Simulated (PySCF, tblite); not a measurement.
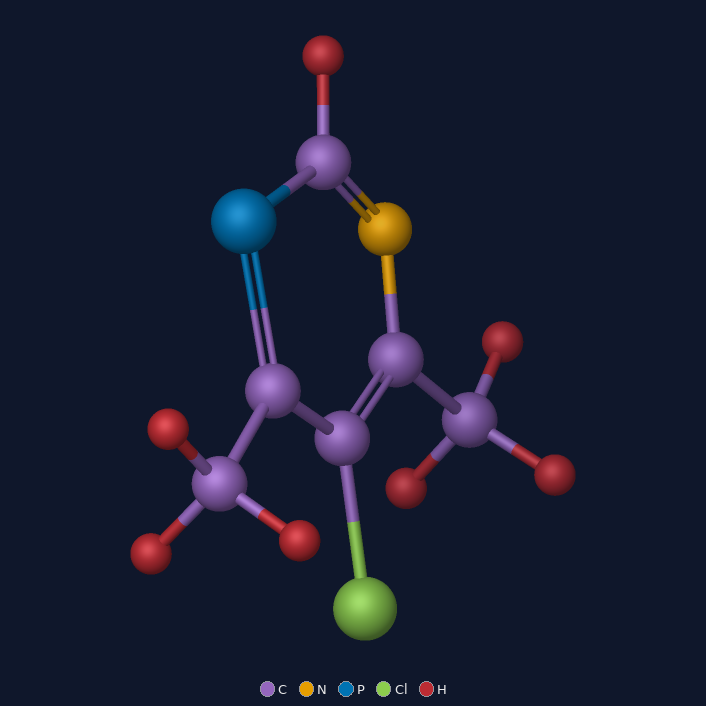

Double and triple bonds are drawn as two and three sticks.

The computed structure is the end point of a GFN2-xTB optimisation. A GFN2-xTB frequency run at this geometry shows a minimum.

> Give the formula.

C6H7ClNP, 16 atoms: 6 carbon, 7 hydrogen, 1 chlorine, 1 nitrogen and 1 phosphorus.

> Name functional groups in it.

Among them: C–Cl bond.

> How many bonds of each kind are drawn?

7 C–H, 4 C–C, 2 C–N, 2 C–P, 1 C–Cl.

> Describe its rings.

Independent rings (smallest set): 1 of 6 members, 1 of them aromatic.

More results for the same structure follow; atom numbers are the same in all pictures, views and colours differ.

## Symmetry

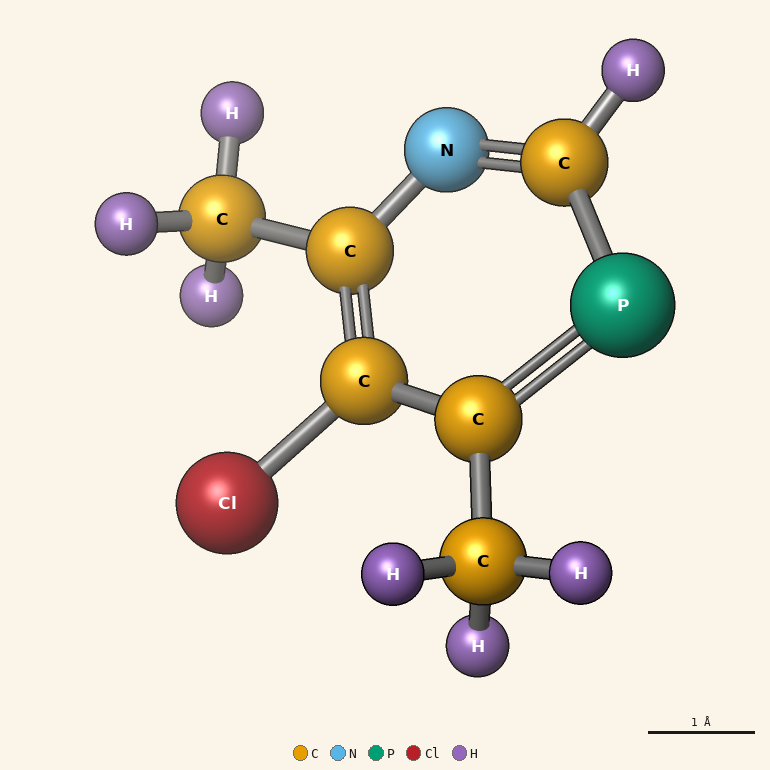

Distant atoms are faded towards the background colour. A GFN2-xTB frequency run at this geometry shows a minimum. Masses are those of the most abundant isotopes; constants are for the rigid equilibrium geometry.

> Classify the rotor and give the rotational constants (GHz).

An asymmetric top (Cs): A = 1.64, B = 1.18, C = 0.694 GHz. Ray's parameter κ is 0.04, midway between the limits.

## NMR shielding

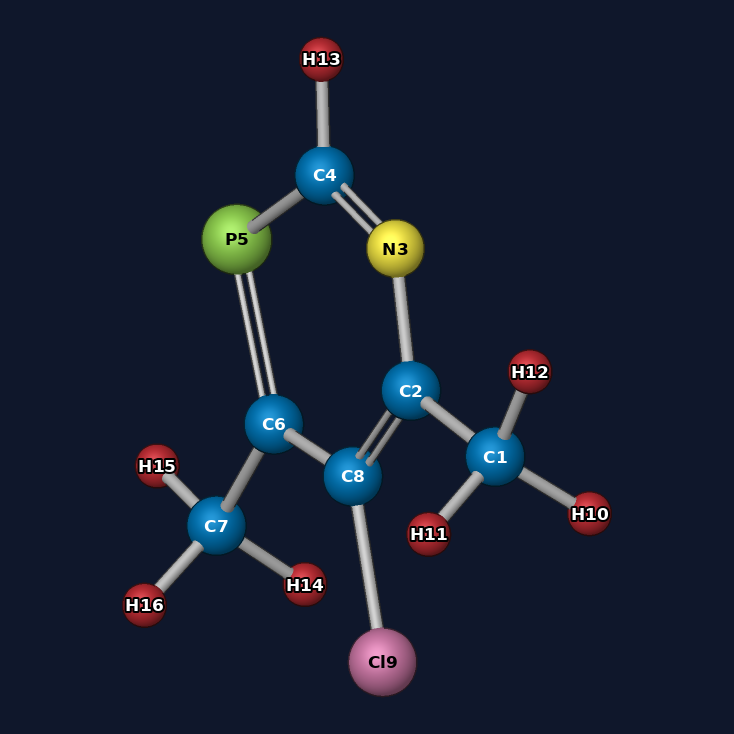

The questions are on isotropic NMR shieldings of the H atoms. A GFN2-xTB frequency run at this geometry shows a minimum. Level of theory: GIAO PBE0/pcSseg-1 NMR shielding, non-relativistic, gas phase (PySCF 2.14.0).

Give the isotropic NMR shieldings of the H atoms atom by atom.

```json
{"atom": "H10", "σ (ppm)": "28.74"}
{"atom": "H11", "σ (ppm)": "28.74"}
{"atom": "H12", "σ (ppm)": "28.75"}
{"atom": "H13", "σ (ppm)": "21.46"}
{"atom": "H14", "σ (ppm)": "28.81"}
{"atom": "H15", "σ (ppm)": "28.88"}
{"atom": "H16", "σ (ppm)": "28.81"}
```

## Electronic properties

A GFN2-xTB frequency run at this geometry shows a minimum. Properties computed with PBE0/pcSseg-1, gas phase (PySCF 2.14.0).

> Give the dipole moment at this level.

1.06 D.

> What is the HOMO energy (Kohn–Sham orbital)?

−7.16 eV.

> What is the LUMO energy (Kohn–Sham orbital)?

−1.85 eV.

## Ring current

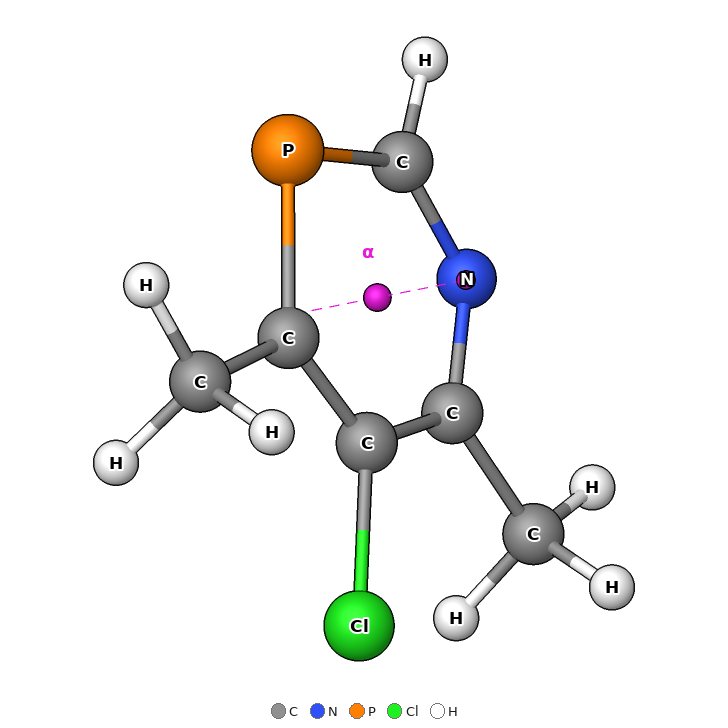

The small points mark where nucleus-independent chemical shifts (NICS) were computed: at the centre of each lettered ring and 1 Å above and below it. A GFN2-xTB frequency run at this geometry shows a minimum. Level of theory: GIAO PBE0/pcSseg-1 NMR shielding, non-relativistic, gas phase (PySCF 2.14.0).

Give NICS(0), NICS(1) and the out-of-plane component NICS(1)zz for each ring (means of the two sides).

```json
{"ring": "α", "members": "C4NP", "NICS(0)": "−6.7", "NICS(1)": "−10.3", "NICS(1)zz": "−23.7"}
```

Values in ppm.

> What do the values say about the ring currents?

Ring α: diatropic, as in an aromatic ring. NICS is one index among several.

## Charges

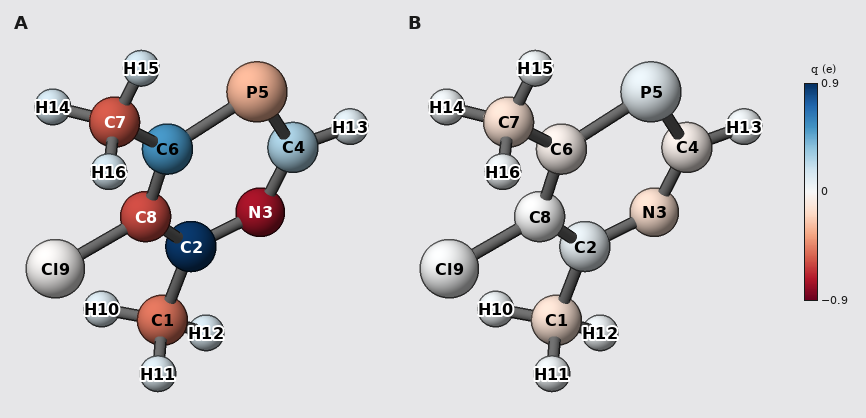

Atomic charges of one calculation by 2 schemes, on one colour scale. A GFN2-xTB frequency run at this geometry shows a minimum. Method: PBE0/pcSseg-1 (PySCF 2.14.0).

> The schemes are ESP-fitted, Hirshfeld. Which panel shows which?

A ESP-fitted, B Hirshfeld.

List the charges (e), one line for each set of equivalent atoms.

| atom | ESP-fitted | Hirshfeld |
| --- | --- | --- |
| C1 | −0.48 | −0.13 |
| C2 | 0.87 | 0.07 |
| N3 | −0.74 | −0.14 |
| C4 | 0.29 | −0.04 |
| P5 | −0.30 | 0.08 |
| C6 | 0.53 | −0.04 |
| C7 | −0.55 | −0.13 |
| C8 | −0.59 | 0.01 |
| Cl9 | −0.01 | 0.01 |
| H10, H11 | 0.12 | 0.04 |
| H12 | 0.14 | 0.05 |
| H13 | 0.11 | 0.04 |
| H14, H16 | 0.16 | 0.04 |
| H15 | 0.17 | 0.04 |

The geometry is semi-empirical. Around P such bond lengths and angles can be off by a tenth of an ångström or more and by several degrees, and values that hang on the shape move with them.

One of the runs behind this, the PBE0/pcSseg-1 NMR shielding run (16 atoms in its input), took 91 s of wall time on one thread (processor not recorded).
